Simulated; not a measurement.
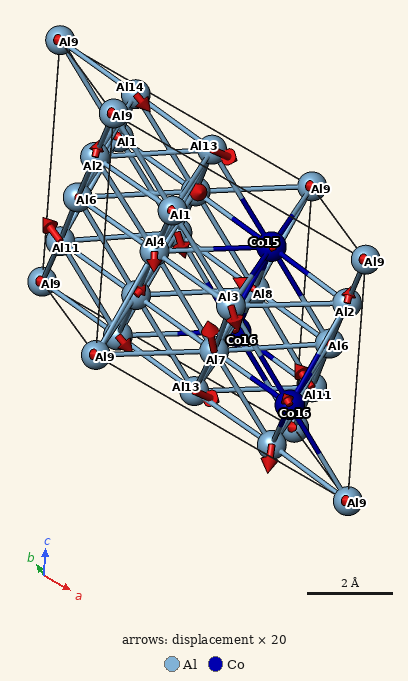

This is a relaxation of crystalline Al₇Co (a generated structure, set up in P1) (coarse preliminary run). The starting structure is drawn; red arrows show the displacements (the part carried along by the change of the cell is left out), magnified 20 times.

Style: ball-and-stick. Shown: the cell of the calculation, slightly off an axis.

Case: elements placed on the fcc lattice with unlike neighbours.

Method: DFT r2SCAN, scalar-relativistic, plane waves, PAW.

Input
```yaml
crystal:
  lattice:
    - [-3.9832634, 3.9832634, -3.9832634]
    - [3.9832634, 3.9832634, 3.9832634]
    - [3.9832634, -3.9832634, -3.9832634]
  atoms:
    - { symbol: Al, position: [0.2522820255, 0.0024128239, 0.7517003029] }
    - { symbol: Al, position: [0.9973575881, 0.2482538419, 0.7451587084] }
    - { symbol: Al, position: [0.5021481181, 0.0056219564, 0.507045683] }
    - { symbol: Al, position: [0.2518753183, 0.2546902219, 0.5060882946] }
    - { symbol: Al, position: [0.5043240701, 0.7572449193, 0.7547318666] }
    - { symbol: Al, position: [0.9992507799, 0.4995733772, 0.5022966619] }
    - { symbol: Al, position: [0.5061558148, 0.2532763113, 0.2478079249] }
    - { symbol: Al, position: [0.7559965542, 0.7512889579, 0.5024598235] }
    - { symbol: Al, position: [0.0007188679, 0.0009887798, 0.0020305256] }
    - { symbol: Al, position: [0.248872942, 0.4985870205, 0.2489494342] }
    - { symbol: Al, position: [0.0009138934, 0.7471956498, 0.2467354992] }
    - { symbol: Al, position: [0.7530086423, 0.2571190217, 0.0075220656] }
    - { symbol: Al, position: [0.4967531327, 0.4971134908, 0.0019891237] }
    - { symbol: Al, position: [0.247703067, 0.7518593037, 0.0035809203] }
    - { symbol: Co, position: [0.7506064904, 0.5011282158, 0.7526125295], spin: 3.0 }
    - { symbol: Co, position: [0.7526736723, 0.0001355744, 0.2508919378], spin: 3.0 }
  symmetry: { detect: false }
basis:
  ecutwfc: 500
kpoints:
  mp_grid: { grid: [2, 2, 2], shift: [0.5, 0.5, 0.5] }
hamiltonian:
  xc: r2scan
scf:
  occupations: { method: gaussian, width: 0.1 }
  lower_state_search: "off"
output:
  forces: true
  stress: true
  eigenvalues: true
  populations: true
magnetization:
  spin_polarized: true
relax:
  adjacent_minimum: "off"
  f_tol: 0.04
  max_steps: 50
  cell: { stress_tol: 0.3 }
```

Run as
```bash
dft run input.yaml --threads 4 --pin off --max-ram 9216MiB --backend cpu --events-out ev --progress --plain --runs-dir out
```

> Which element moves most?

Aluminium: up to 0.052 Å, against 0.018 Å for cobalt.

> Describe the change and its energy.

The atom that moves furthest relative to the cell is Al7 (0.052 Å along [−1 −1 2]). Largest moves by element: Al 0.052 Å, Co 0.018 Å. Cell: a = c 6.899 → 6.757 Å (−2.1 %), b 6.899 → 6.758 Å (−2.0 %), α 109.5° → 108.1°, β 109.5° → 110.2°, γ 109.5° → 110.2°. Volume −6.1 %. Near-neighbour distances that change, for instance: Al3–Al7 2.856 → 2.707 Å, Al11–Al13 2.840 → 2.705 Å, Al8–Al10 2.857 → 2.735 Å, Al4–Al7 2.887 → 2.777 Å. Within 0.06 Å the space group is P1 at the start and P4/mmm at the end; at a tighter tolerance it can be lower. After 3 accepted moves (4 points after the start) the energy has fallen by 26.7 meV per atom. The largest force component goes from 0.34 to 0.019 eV/Å. The pressure goes from −5.96 to −0.14 GPa. The SCF was repeated once at an unchanged geometry on a basis and grid sized afresh for the cell, which shifted the energy by 0.1 meV per atom at most. Cost: 2.7 min on 4 threads of Arm Neoverse V2 (shared host), peak memory 1.2 GiB.

Limits of the set-up: the k-point mesh may be coarse for a cell with partly filled bands.
